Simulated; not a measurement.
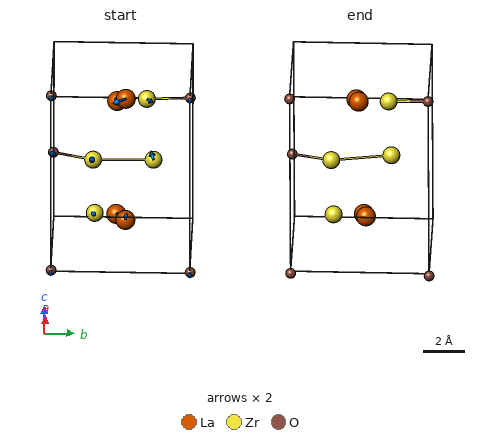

The structure of solid La₂Zr₂O (a generated structure, set up in P1) (coarse preliminary run) before (left) and after (right) a relaxation, at one scale. The blue arrows give the displacements (the part carried along by the change of the cell is left out), 2 times their true length.

Style: ball-and-stick. Shown: the cell of the calculation, from a free direction.

Level of theory: DFT PBE, scalar-relativistic, plane waves, PAW. Set-up: plane-wave cutoff 420 eV; k-point mesh 4 × 4 × 2; occupations gaussian; smearing width 0.2 eV; no spin polarisation; cell and atoms relaxed; force threshold 0.025 eV/Å; at most 60 steps.

### Describe what moved and what it gained.

The run was cut off at its time limit before the relaxation converged, so the last structure is only a point on the way. The largest moves relative to the cell, 0.46 Å, are those of La atoms. Largest moves by element: La 0.46 Å, Zr 0.27 Å, O 0.20 Å. The volume changes by −1.4 %, with a 5.688 → 5.649 Å (−0.7 %), b 6.848 → 6.819 Å (−0.4 %), c 9.805 → 9.779 Å (−0.3 %), α 89.9° → 90.7°, β 90.3° → 90.0°, γ 90.4° → 89.6°. Near-neighbour distances that change, for instance: La–La 2.879 → 3.288 Å, La–Zr 3.178 → 3.559 Å, La–Zr 3.244 → 3.605 Å, La–La 3.596 → 3.237 Å. Bond angles that change, for instance: Zr–O–Zr 159.3° → 172.4°, Zr–Zr–O 170.3° → 173.2°. The space group stays P1 (No. 1). The energy falls by 1.190 eV per cell of the calculation in 5 geometry steps. The largest force component goes from 2.9 to 0.13 eV/Å. The pressure goes from −0.89 to −0.08 GPa. Cost: 5.8 min on 1 thread of Intel(R) Xeon(R) Platinum 8259CL CPU @ 2.50GHz (Skylake/Cascade Lake), with other jobs on the host, peak memory 0.78 GiB.
